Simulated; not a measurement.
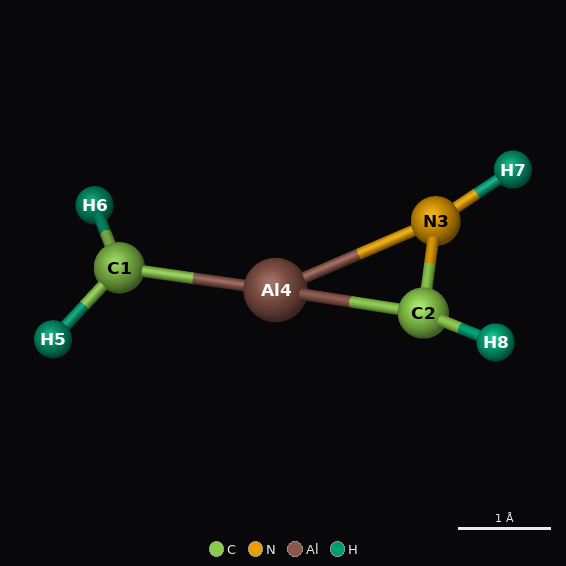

Orthographic view with a scale bar. Computed geometry: PBE0-D4/def2-TZVP optimisation. No frequency run is at hand to confirm it as a minimum.

Reconstruct the coordinates (Å) as seen: x to the right, y up, z towards the viewer, origin at the mean of the atomic positions.

```xyz
8
C2H4AlN
C   -2.00   0.01  -0.60
C    1.34  -0.49   0.87
N    1.48   0.52   0.08
Al  -0.28  -0.24  -0.14
H   -2.72  -0.78  -0.42
H   -2.27   0.70  -1.40
H    2.32   1.09   0.04
H    2.13  -0.81   1.55
```

Time and hardware: a run of the PBE0-D4/def2-TZVP calculation behind this took 45 s (wall time) on 2 threads of Intel Xeon Platinum 8259CL. Shared host; development build.
